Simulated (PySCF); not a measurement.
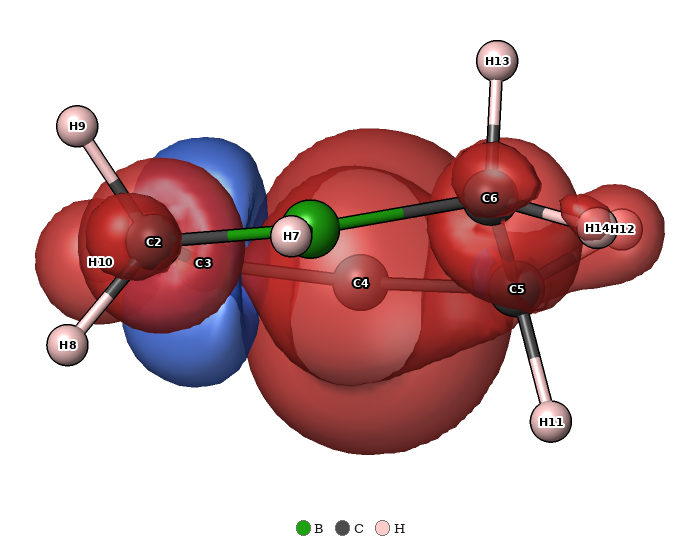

C₅H₈B (SMILES B1CC=[C]CC1) (doublet). Isosurfaces of the spin density (α minus β) at +0.015 (red) and −0.015 e/Å³ (blue), seen from one side.

Geometry: GFN2-xTB.

Level of theory: UKS B3LYP, pcH-1 on B C H, non-relativistic, mean-field spin-orbit, GIAO (PySCF).

```xyz
14

B     0.0555    1.2883    0.0105
C     1.4176    0.5486   -0.2570
C     1.2816   -0.9769   -0.2896
C     0.1189   -1.5460   -0.2161
C    -1.2267   -0.9938   -0.0906
C    -1.1631    0.4353    0.5223
H    -0.0217    2.4506   -0.1213
H     1.8962    0.8777   -1.1856
H     2.1321    0.7992    0.5355
H     2.2040   -1.5322   -0.3860
H    -1.6879   -0.9479   -1.0830
H    -1.8573   -1.6324    0.5347
H    -1.0104    0.3197    1.6016
H    -2.1395    0.9092    0.4024
```

### Where is the unpaired spin?

The unpaired spin (1 electron) lies mostly on C4 (about 0.7), in electrons by Hirshfeld's partition.

Time and hardware: the PySCF run behind this (14 atoms in its input) needed 42 s of wall time on one thread of Arm Neoverse V1, with a peak memory of 0.84 GiB. The host was shared with other jobs, which can slow a run.
